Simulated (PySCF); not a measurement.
Fm⁺: atomic calculation

Fm⁺, configuration 1s2 2s2 2p6 3s2 3p6 3d10 4s2 4p6 4d10 4f14 5s2 5p6 5d10 5f11 6s2 6p6 7s2, multiplicity 4. Computed at this level: unrestricted wB97X-V, cc-pVDZ-X2C, spin-free X2C-1e, Gaussian nucleus (PySCF).

### Results in brief

```
      quantity                      value
       outcome                  converged
  total energy        −34729.1142 hartree
          ⟨S²⟩                      3.751
          ⟨L²⟩                      34.01
SCF iterations                          9
      hardware  1 CPU thread, shared host
      CPU time     51 s (integrals apart)
```

### Remarks

This is not the ground configuration of the species. ⟨L²⟩ departs from that of the intended term, so the determinant mixes terms.

### Input
```python
from pyscf import gto, scf, dft, mp, cc
import basis_set_exchange as bse
mol = gto.M(atom="Fm 0 0 0", charge=1, spin=3, symmetry="D2h",
            basis=gto.basis.parse(bse.get_basis("cc-pVDZ-X2C", elements=["Fm"], fmt="nwchem")),
            nucmod="G")
mf = dft.UKS(mol, xc="WB97X_V").sfx2c1e()
mf.irrep_nelec = {'Ag': (13, 13), 'B1g': (3, 3), 'B2g': (3, 3), 'B3g': (3, 3), 'Au': (2, 2), 'B1u': (9, 9), 'B2u': (9, 8), 'B3u': (9, 7)}
mf.kernel()
```

The script is an equivalent of what the driver set up; the driver started from orbitals of its own, so the log can be shorter than this script's would be, and it computed the properties (radii, ⟨L²⟩, response) afterwards. It held the occupations shell by shell, which the script's counts by irreducible representation don't always enforce.

### Log (extracts)
```
damping factor = 0
level_shift factor = 0
DIIS = <class 'pyscf.scf.diis.CDIIS'>
diis_start_cycle = 1
diis_space = 10
diis_damp = 0
SCF conv_tol = 1e-09
SCF conv_tol_grad = None
number electrons alpha = 51  beta = 48
XC functionals = WB97X_V
    N. Mardirossian and M. Head-Gordon.,  Phys. Chem. Chem. Phys. 16, 9904-9924 (2014)
NLC functional = WB97X_V
cycle= 1 E= -34729.1134559863  delta_E= -0.0143  |g|= 0.0748  |ddm|= 0.208
cycle= 2 E= -34729.1135607761  delta_E= -0.000105  |g|= 0.0731  |ddm|= 0.137
cycle= 3 E= -34729.1142274397  delta_E= -0.000667  |g|= 0.00942  |ddm|= 0.0538
cycle= 4 E= -34729.1142459072  delta_E= -1.85e-05  |g|= 0.000654  |ddm|= 0.0321
cycle= 5 E= -34729.1142467624  delta_E= -8.55e-07  |g|= 0.000147  |ddm|= 0.0128
cycle= 6 E= -34729.1142468417  delta_E= -7.93e-08  |g|= 6.5e-05  |ddm|= 0.00398
cycle= 7 E= -34729.1142468577  delta_E= -1.6e-08  |g|= 3.39e-05  |ddm|= 0.00135
cycle= 8 E= -34729.1142468651  delta_E= -7.42e-09  |g|= 9.18e-06  |ddm|= 0.000866
cycle= 9 E= -34729.1142468655  delta_E= -3.27e-10  |g|= 3.46e-06  |ddm|= 0.000242
converged SCF energy = -34729.1142468655  <S^2> = 3.7513409  2S+1 = 4.0006704
```

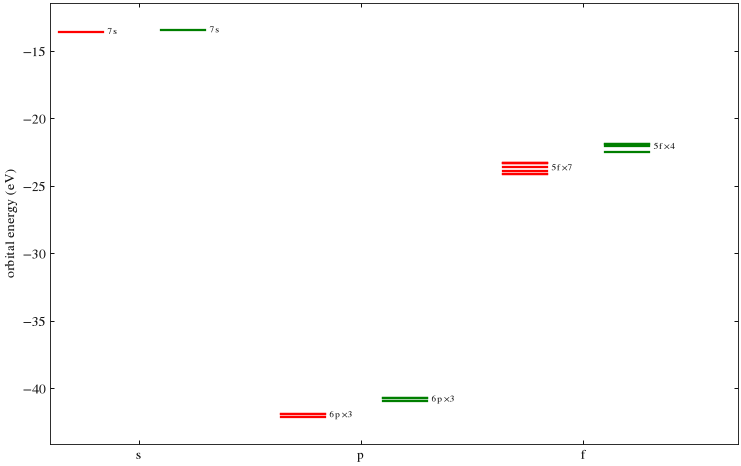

Figure 1. Orbital energies of the mean field, from the top down to −42.1 eV, by angular momentum, α spin at the left of each column and β at the right; ×n counts the orbitals under one label. The highest filled orbital is 7s β at −13.4 eV, the lowest empty one f β at −10.6 eV.
